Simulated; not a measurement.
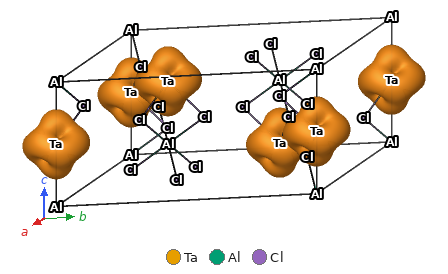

Figure 1: TaAlCl₆. Isosurfaces of the magnetisation density (up minus down) at +0.03 (orange) and −0.03 e/Å³ (purple), seen slightly off an axis. Sticks mark near contacts.

Space group R-3m; started from the KAsF6_166 prototype, which need not be the ambient phase; spin-polarised.

The calculation used an electronic-structure code, DFT PBE, scalar-relativistic, plane waves, PAW.

```
CELL_PARAMETERS angstrom
13.00414 0.00000 0.00000
-6.50207 11.26191 0.00000
0.00000 0.00000 6.16432
ATOMIC_POSITIONS crystal
Ta 0.33333 0.66667 0.16667
Ta 0.00000 0.00000 0.50000
Ta 0.66667 0.33333 0.83333
Al 0.00000 0.00000 0.00000
Al 0.66667 0.33333 0.33333
Al 0.33333 0.66667 0.66667
Cl 0.08281 0.16562 0.23377
Cl 0.74948 0.49896 0.56710
Cl 0.41614 0.83229 0.90043
Cl 0.83438 0.91719 0.23377
Cl 0.50104 0.25052 0.56710
Cl 0.16771 0.58386 0.90043
Cl 0.08281 0.91719 0.23377
Cl 0.74948 0.25052 0.56710
Cl 0.41614 0.58386 0.90043
Cl 0.83229 0.41614 0.09957
Cl 0.49896 0.74948 0.43290
Cl 0.16562 0.08281 0.76623
Cl 0.58386 0.16771 0.09957
Cl 0.25052 0.50104 0.43290
Cl 0.91719 0.83438 0.76623
Cl 0.58386 0.41614 0.09957
Cl 0.25052 0.74948 0.43290
Cl 0.91719 0.08281 0.76623
```

**Where is the spin, and how is it ordered?**

The largest spin moments sit on Ta: +1.1 μB (×3) in one cell of 24 atoms: parallel main moments, as the calculation's own cell holds one site of this kind. The cell of the calculation (8 atoms) carries 2.0 μB of net spin moment. Only one sign reaches the isovalue.

The PBE cell relaxation behind this (8 atoms in its input) took 5.8 min (wall time) on one thread of Arm Neoverse V1, with a peak memory of 0.91 GiB. Command: `dft run input.yaml --threads 1 --pin off --max-ram 2560MiB --backend cpu --events-out ev --progress --plain --runs-dir out`. The host was shared, and the program was a development build.
